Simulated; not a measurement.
# Thickness series of a ZrN/WSe2/HfN junction, part 3 of 6

Aim: the conductance of ZrN/WSe2/HfN junctions as the barrier thickens. The lower electrode is ZrN rock salt(111), the upper one HfN rock salt(111); the barrier is WSe2 2H layers (two layers in the relaxed core). In the first transport cell, after relaxation, the nearest pair of electrode and barrier is Zr–Se at 2.71 Å, along the normal, at the lower face and Hf–Se at 2.67 Å, along the normal, at the upper one. All share a net of side 3.253 Å, which strains the lower electrode by +0.0 %, the upper one by +1.6 % and the barrier by -1.4 %, against typed lattice constants near PBE's. The first steps treat the bulk electrodes alone.

PBE+D3(BJ) DFT, plane waves, PAW files (the session's first sound run).

So far: Set-up; Layer spacing of the electrode, electrode ZrN rock salt(111); The strained electrode, electrode HfN rock salt(111).

**4. Relaxing the interfaces**

System of this step: ZrN/WSe2/HfN. The cell holds 14 atoms: 4 N, 2 Zr, 4 Se, 2 W and 2 Hf. Its edges and angles: a = 3.253 Å, b = 3.253 Å, c = 39.549 Å, α = 90.0°, β = 90.0°, γ = 120.0°. Vacuum lies along c.

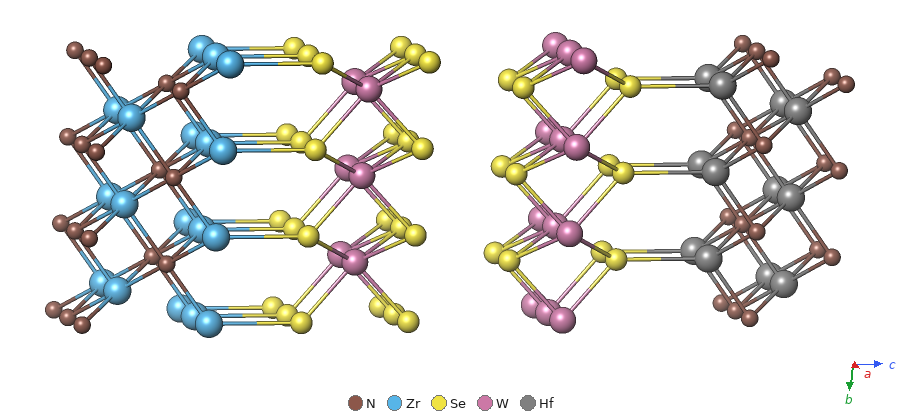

The cell of this step (nitrogen brown, zirconium blue, selenium yellow, tungsten pink, hafnium grey). Bonds to atoms that aren't drawn are left out. 2×3×1 cells are drawn. Some periodic images of atoms are drawn too.

The starting distances are typed guesses, too rough for a quantity that is exponential in distance. A short slab in vacuum serves: only the barrier and the layers next to it are taken over, and later cells can add or drop layers in the barrier's middle. The dipole correction removes the field that unlike faces would set up across the vacuum. Dispersion is added because the sheets are held by van der Waals forces.

The input, input.yaml:

```yaml
crystal:
  lattice:
    - [3.253, 0.0, 0.0]
    - [-1.6265, 2.8171806385, 0.0]
    - [0.0, 0.0, 39.5488471988]
  atoms:
    - { symbol: "N", position: [0.0, 0.0, 0.2022814966] }
    - { symbol: Zr, position: [0.33333333, 0.66666667, 0.2358556072] }
    - { symbol: "N", position: [0.66666667, 0.33333333, 0.2694297178] }
    - { symbol: Zr, position: [0.0, 0.0, 0.3030038284] }
    - { symbol: Se, position: [0.0, 0.0, 0.3763308709] }
    - { symbol: W, position: [0.66666667, 0.33333333, 0.4188099852] }
    - { symbol: Se, position: [0.0, 0.0, 0.4612890995] }
    - { symbol: Se, position: [0.66666667, 0.33333333, 0.5413167166] }
    - { symbol: W, position: [0.0, 0.0, 0.5837958309] }
    - { symbol: Se, position: [0.66666667, 0.33333333, 0.6262749452] }
    - { symbol: Hf, position: [0.66666667, 0.33333333, 0.6996019877] }
    - { symbol: "N", position: [0.0, 0.0, 0.7323074929] }
    - { symbol: Hf, position: [0.33333333, 0.66666667, 0.7650129982] }
    - { symbol: "N", position: [0.66666667, 0.33333333, 0.7977185034] }
kpoints:
  mp_grid: { grid: [8, 8, 1] }
scf:
  occupations: { method: fermi_dirac, width: 0.1 }
  max_iter: 150
hamiltonian:
  xc: pbe
  dispersion: d3bj
efield:
  axis: 3
  dipole_correction: true
relax:
  f_tol: 0.04
  max_steps: 60
output:
  forces: true
```

Run with:

```
$ dft run input.yaml --threads 4 --pin off --max-ram 10240MiB --backend cpu --events-out ev --progress --plain --runs-dir out
```

Numbers of over 12 decimals in the logs are rounded to 6 here.

What it wrote:

```text
[...]
Crystal: 14 atoms, lattice volume = 362.437 Å³
Basis set: ecut = 420 eV, 7201 PW (Γ), exchange–correlation on 48×48×540 points (8 copies of the dense FFT grid, shifted against one another)
Bands: 113, of which v1, the nominal top of the filled ones, is band 94 counted from 1 (93 counted from 0)
Symmetry: 6 space group operations
[...]
k-points: 10 of 64 (time reversal used)
[...]
SCF iter   1: F=—  HF=-84005.470726 eV  |F-HF|=—  |Δ(HF+E_count)|=         —  Δρ=1.20e-2  dr2=1.55e1  ethr=1.77e-3  p=0.000 e·Å  D=6.82e-5 V/Å  ΔV_dip=-0.00 eV  dr2_dipole=6.82e0  V_vac-E_F(+/−)=8.02/8.03 eV  ⟨swp⟩=7.1  Hψ=4482  notcnv=0  defer=15
efield: sawtooth ramp at fractional position 0.9500 (placed from the atoms, in the widest stretch of the axis that holds none; the zero of the levels goes with the place), width 0.1000; the density the first Hamiltonian is built on has a dipole p = 0.000 e·Å; the dipole correction subtracts the counter field D = 6.82e-5 V/Å, which shifts the + side's vacuum level by -0.00 eV against the − side's; the planar-averaged density in the ramp window peaks in size at 1.8e-4 e/Å³
[...]
SCF iter   2: F=—  HF=-84005.336987 eV  |F-HF|=—  |Δ(HF+E_count)|=   1.34e-1  Δρ=8.33e-3  dr2=1.77e0  ethr=1.77e-3  p=0.001 e·Å  D=3.32e-4 V/Å  ΔV_dip=-0.01 eV  dr2_dipole=3.19e-1  V_vac-E_F(+/−)=7.88/7.89 eV  ⟨swp⟩=2.0  Hψ=1435  notcnv=0  defer=32
[...]
SCF iter   9: F=-84005.298855 eV  HF=-84005.298860 eV  |F-HF|=4.47e-6  |Δ(HF+E_count)|=   4.90e-6  Δρ=3.03e-5  dr2=8.67e-6  ethr=2.13e-8  p=0.001 e·Å  D=5.46e-4 V/Å  ΔV_dip=-0.02 eV  dr2_dipole=1.81e-7  V_vac-E_F(+/−)=7.93/7.95 eV  ⟨swp⟩=5.3  Hψ=4350  notcnv=0
SCF 1 converged in 9 iterations: F = -84005.298855 eV  dr2 = 8.67e-6
[...]
relax step   1: F+E_penalty+E_count = -84005.29885539 eV  Δ(F+E_penalty+E_count) = +0.000e0 eV  max|allowed force component| = 5.982e0 eV/Å  Δτ_max = 0.0000 Å  (9 SCF iters, dr2 threshold 4.00e-5 eV, accepted)
[...]
SCF iter   1: F=—  HF=-84008.674511 eV  |F-HF|=—  |Δ(HF+E_count)|=         —  Δρ=2.51e-2  dr2=4.42e0  ethr=2.33e-3  p=0.001 e·Å  D=5.46e-4 V/Å  ΔV_dip=-0.02 eV  dr2_dipole=4.26e-1  V_vac-E_F(+/−)=7.89/7.91 eV  ⟨swp⟩=1.0  Hψ=4493  notcnv=0  defer=13
efield: sawtooth ramp at fractional position 0.9500 (handed on by an earlier solve), width 0.1000; the density the first Hamiltonian is built on has a dipole p = 0.001 e·Å; the dipole correction subtracts the counter field D = 5.46e-4 V/Å, which shifts the + side's vacuum level by -0.02 eV against the − side's; the planar-averaged density in the ramp window peaks in size at 3.1e-6 e/Å³
[...]
SCF iter   2: F=—  HF=-84008.190144 eV  |F-HF|=—  |Δ(HF+E_count)|=   4.84e-1  Δρ=1.43e-2  dr2=1.19e0  ethr=2.33e-3  p=0.022 e·Å  D=1.10e-2 V/Å  ΔV_dip=-0.44 eV  dr2_dipole=2.87e-2  V_vac-E_F(+/−)=6.18/6.62 eV  ⟨swp⟩=3.2  Hψ=1960  notcnv=0  defer=13
[...]
SCF iter   9: F=-84008.040845 eV  HF=-84008.040852 eV  |F-HF|=6.55e-6  |Δ(HF+E_count)|=   5.58e-6  Δρ=4.27e-5  dr2=2.40e-5  ethr=5.32e-8  p=0.011 e·Å  D=5.39e-3 V/Å  ΔV_dip=-0.21 eV  dr2_dipole=2.79e-7  V_vac-E_F(+/−)=7.05/7.26 eV  ⟨swp⟩=3.9  Hψ=4285  notcnv=0
SCF 2 converged in 9 iterations: F = -84008.040845 eV  dr2 = 2.40e-5
relax step   2: F+E_penalty+E_count = -84008.04084548 eV  Δ(F+E_penalty+E_count) = -2.742e0 eV  max|allowed force component| = 2.103e0 eV/Å  Δτ_max = 0.1948 Å  (9 SCF iters, dr2 threshold 1.00e-4 eV, accepted)
[...]
SCF iter   7: F=-84008.815702 eV  HF=-84008.815791 eV  |F-HF|=8.89e-5  |Δ(HF+E_count)|=   3.23e-5  Δρ=9.17e-5  dr2=9.60e-5  ethr=5.32e-8  p=0.008 e·Å  D=4.12e-3 V/Å  ΔV_dip=-0.16 eV  dr2_dipole=1.33e-5  V_vac-E_F(+/−)=5.34/5.50 eV  ⟨swp⟩=4.4  Hψ=4779  notcnv=0
SCF 3 converged in 7 iterations: F = -84008.815702 eV  dr2 = 9.60e-5
[...]
relax step   3: F+E_penalty+E_count = -84008.81570176 eV  Δ(F+E_penalty+E_count) = -7.749e-1 eV  max|allowed force component| = 5.066e-1 eV/Å  Δτ_max = 0.1910 Å  (7 SCF iters, dr2 threshold 1.00e-4 eV, accepted)
[...]
relax step   4: F+E_penalty+E_count = -84008.82030988 eV  Δ(F+E_penalty+E_count) = -4.608e-3 eV  max|allowed force component| = 1.036e0 eV/Å  Δτ_max = 0.1908 Å  (9 SCF iters, dr2 threshold 1.60e-5 eV, accepted)
[...]
relax step   5: F+E_penalty+E_count = -84008.92222270 eV  Δ(F+E_penalty+E_count) = -1.019e-1 eV  max|allowed force component| = 2.511e-1 eV/Å  Δτ_max = 0.1966 Å  (7 SCF iters, dr2 threshold 6.71e-5 eV, accepted)
[...]
relax step   6: F+E_penalty+E_count = -84008.91400755 eV  Δ(F+E_penalty+E_count) = +8.215e-3 eV  max|allowed force component| = 3.395e-1 eV/Å  Δτ_max = 0.1046 Å  (8 SCF iters, dr2 threshold 3.94e-6 eV, rejected (line search))
[...]
relax step   7: F+E_penalty+E_count = -84008.93022608 eV  Δ(F+E_penalty+E_count) = -8.003e-3 eV  max|allowed force component| = 9.274e-2 eV/Å  Δτ_max = 0.0425 Å  (9 SCF iters, accepted)
SCF iter   1: F=—  HF=-84008.931874 eV  |F-HF|=—  |Δ(HF+E_count)|=         —  Δρ=3.85e-4  dr2=4.36e-3  ethr=4.84e-6  p=0.008 e·Å  D=3.82e-3 V/Å  ΔV_dip=-0.15 eV  dr2_dipole=2.11e-3  V_vac-E_F(+/−)=5.30/5.45 eV  ⟨swp⟩=2.1  Hψ=1995  notcnv=0  defer=17
[...]
SCF iter   8: F=-84008.931313 eV  HF=-84008.931313 eV  |F-HF|=1.38e-8  |Δ(HF+E_count)|=   5.21e-8  Δρ=1.13e-6  dr2=3.32e-8  ethr=5.32e-11  p=0.007 e·Å  D=3.46e-3 V/Å  ΔV_dip=-0.14 eV  dr2_dipole=9.16e-10  V_vac-E_F(+/−)=5.33/5.47 eV  ⟨swp⟩=4.8  Hψ=4081  notcnv=0
SCF 8 converged in 8 iterations: F = -84008.931313 eV  dr2 = 3.32e-8
relax step   8: F+E_penalty+E_count = -84008.93131280 eV  Δ(F+E_penalty+E_count) = -1.087e-3 eV  max|allowed force component| = 6.889e-3 eV/Å  Δτ_max = 0.0076 Å  (8 SCF iters, accepted)
SCF converged after 8 iterations
Free energy (F): -84008.931313 eV
[...]
Internal energy: -84008.724135 eV  (E = F + TS)
E sigma→0 (E₀):  -84008.827724 eV
Entropy (-TS):   -0.207178 eV (-14.798 meV/atom)
Fermi energy:    7.675002 eV
Dipole field:    D = 0.003431 V/Å  (p = 0.006873 e·Å, saw-weighted, corrected)
Work function:   Φ+ = 5.3333 eV   Φ− = 5.4690 eV
Levels:          The Fermi level and band energies are counted from a zero that moves with the ramp; work functions are not
[...]
--- Forces (eV/Å), atoms counted from 1 ---
  atom   1  N     -0.00000000    -0.00000000    -0.00689219
  atom   2  Zr     0.00000000     0.00000000     0.00651228
  atom   3  N      0.00000000    -0.00000000    -0.00567325
  atom   4  Zr     0.00000000     0.00000000     0.00543060
  atom   5  Se     0.00000000    -0.00000000    -0.00181918
  atom   6  W      0.00000000    -0.00000000     0.00241607
  atom   7  Se     0.00000000    -0.00000000     0.00060749
  atom   8  Se     0.00000000     0.00000000    -0.00020216
  atom   9  W      0.00000000     0.00000000    -0.00292305
  atom  10  Se     0.00000000     0.00000000     0.00274231
  atom  11  Hf     0.00000000    -0.00000000     0.00020527
  atom  12  N     -0.00000000     0.00000000    -0.00005843
  atom  13  Hf    -0.00000000    -0.00000000    -0.00204114
  atom  14  N      0.00000000     0.00000000     0.00165205
  max |Σ_I F_I| component: 4.33e-5 eV/Å
--- Relaxed structure (8 steps of the walk, 7 accepted, 0 SCFs on fresh bases) ---
  F+E_penalty+E_count = -84008.93131280 eV   max|allowed force component| = 6.889e-3 eV/Å
  atoms:
    - { symbol: N, position: [8.307791377308403e-18, 1.5860329011842884e-17, 0.218947] }
    - { symbol: Zr, position: [0.333333, 0.666667, 0.238551] }
    - { symbol: N, position: [0.666667, 0.333333, 0.281170] }
    - { symbol: Zr, position: [8.307791377308411e-18, 1.5860329011842893e-17, 0.308224] }
    - { symbol: Se, position: [8.307791377308407e-18, 1.5860329011842887e-17, 0.376813] }
    - { symbol: W, position: [0.666667, 0.333333, 0.420275] }
    - { symbol: Se, position: [8.307791377308405e-18, 1.5860329011842878e-17, 0.463158] }
    - { symbol: Se, position: [0.666667, 0.333333, 0.539469] }
    - { symbol: W, position: [8.307791377308559e-18, 1.5860329011843352e-17, 0.582366] }
    - { symbol: Se, position: [0.666667, 0.333333, 0.625768] }
    - { symbol: Hf, position: [0.666667, 0.333333, 0.693364] }
    - { symbol: N, position: [8.307791377309875e-18, 1.58603290118455e-17, 0.720400] }
    - { symbol: Hf, position: [0.333333, 0.666667, 0.762643] }
    - { symbol: N, position: [0.666667, 0.333333, 0.781880] }
```

Elapsed: 94 s, on 4 threads of Arm Neoverse V1, shared host; peak memory 1.4 GiB; 6.1 min of CPU time.

The steps of the relaxation:

```tsv
step	energy less that of the first step (eV)	largest force component (eV/Å)
1	0.0000	5.9823
2	-2.7420	2.1026
3	-3.5168	0.5066
4	-3.5215	1.0362
5	-3.6234	0.2511
6	-3.6152	0.3395
7	-3.6314	0.0927
8	-3.6325	0.0069
```

Relaxation step 6 was tried and not accepted.

Forces are held to the 6 operations that the run works with; a distortion that breaks them can't arise in this run.

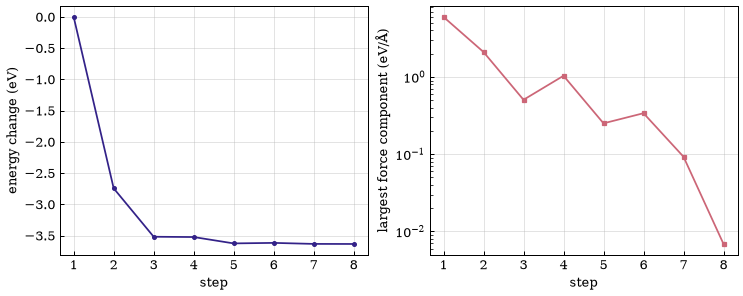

Energy and largest force along the relaxation.

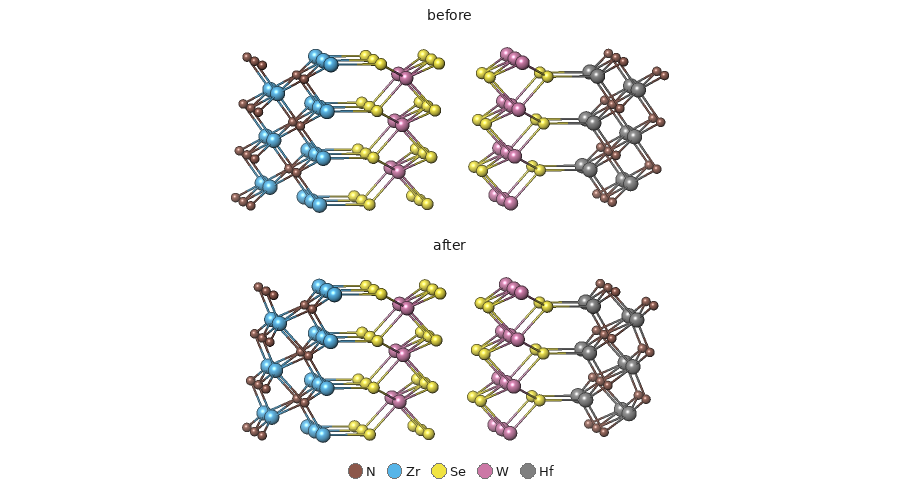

Before and after, at one scale. Bonds to atoms that aren't drawn are left out.

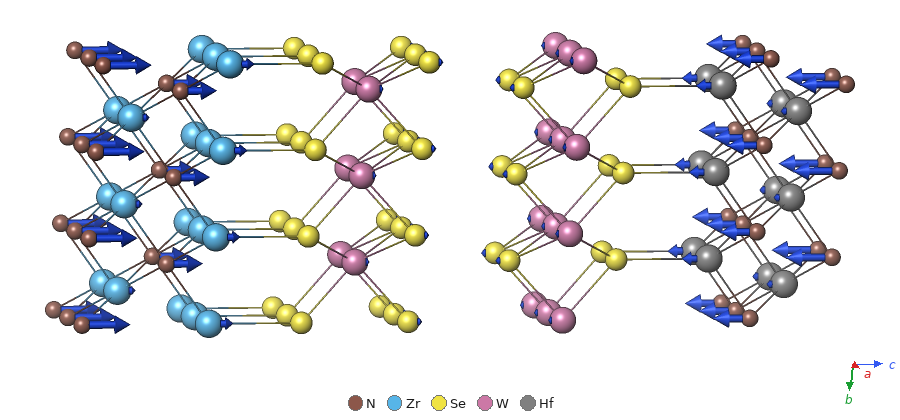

Displacements in the relaxation, exaggerated; the longest in the cell stands for 0.66 Å. Bonds to atoms that aren't drawn are left out. 2×3×1 cells are drawn. Some periodic images of atoms are drawn too.

The atoms that moved most (Å):

```tsv
atom	dx	dy	dz	length
N1	0.000	0.000	0.659	0.659
N14	0.000	0.000	-0.626	0.626
N12	0.000	0.000	-0.471	0.471
N3	0.000	0.000	0.464	0.464
Hf11	0.000	0.000	-0.247	0.247
Zr4	0.000	0.000	0.206	0.206
Zr2	0.000	0.000	0.107	0.107
Hf13	0.000	0.000	-0.094	0.094
```

Numbers from this step:

```yaml
free_energy: -84008.9313 eV
fermi_energy: 7.675 eV
work_function_upper_face: 5.333 eV
work_function_lower_face: 5.469 eV
dipole_moment: 0.006873 e·Å
dipole_field: 0.003431 V/Å
```

The largest force component on a free atom ends at 0.0069 eV/Å. The work functions of the outer faces are 5.47 and 5.33 eV.

(Part 3 of 6 ends here.)

[Logs are printed without paths, hosts, clocks, repeated set-up lines and the standing remarks that a program may print on its own settings, such as how far it seeks lower states.]

[Hosts, paths, dates, database ids (printed as entryN), source tags and the programs' standing remarks are cut or masked in the printed files.]
